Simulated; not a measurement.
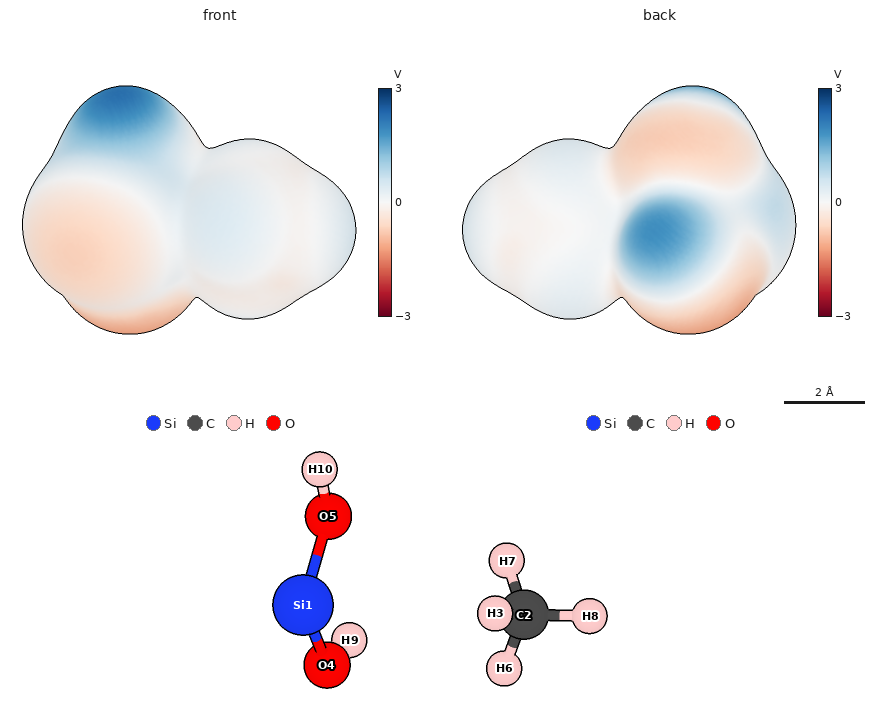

The picture shows: H2O2Si···CH4. The electrostatic potential painted on the density surface at 0.001 e/bohr³, seen from the front and from behind; the colour scale runs from red (negative) to blue (positive). The bare structure is drawn below in the same view.

The product side of a reaction path; geometry: PBE0-D4/def2-TZVP.

Level of theory: RKS PBE0-D4/def2-TZVPP.

Input file:

```
crystal:
  periodic: [false, false, false]
  atoms:
    - {symbol: Si, position_ang: [-1.408409, 1.374127, -0.445645]}
    - {symbol: C, position_ang: [1.184222, -0.697752, 1.134362]}
    - {symbol: H, position_ang: [1.225909, 0.299714, 1.573150]}
    - {symbol: O, position_ang: [-2.206731, -0.059645, -0.377263]}
    - {symbol: O, position_ang: [-0.450909, 1.087343, -1.775281]}
    - {symbol: H, position_ang: [0.207980, -1.139175, 1.333571]}
    - {symbol: H, position_ang: [1.339971, -0.629082, 0.057801]}
    - {symbol: H, position_ang: [1.962883, -1.318555, 1.577052]}
    - {symbol: H, position_ang: [-1.986501, -0.721633, -1.042032]}
    - {symbol: H, position_ang: [0.131685, 1.804657, -2.035814]}
basis:
  gaussian: {orbitals: def2-TZVPP}
hamiltonian: {xc: pbe0, dispersion: d4}
output: {orbitals: {seedname: orbitals}}
```

Command:

```sh
dft run in.yaml --threads 4 --pin off --events-out ev --progress --plain --max-ram 9574MiB
```

**Describe the electrostatic potential map.**

The most negative region (about −1.1 V) lies over O4, the most positive (about +2.2 V) over H10. O4 is a likely acceptor of a hydrogen bond.

The PBE0-D4/def2-TZVPP run behind this (10 atoms in its input) took 1.9 s (wall time) on 4 threads of Arm Neoverse V1. The host was shared, so the time is rough. The program was a development build.
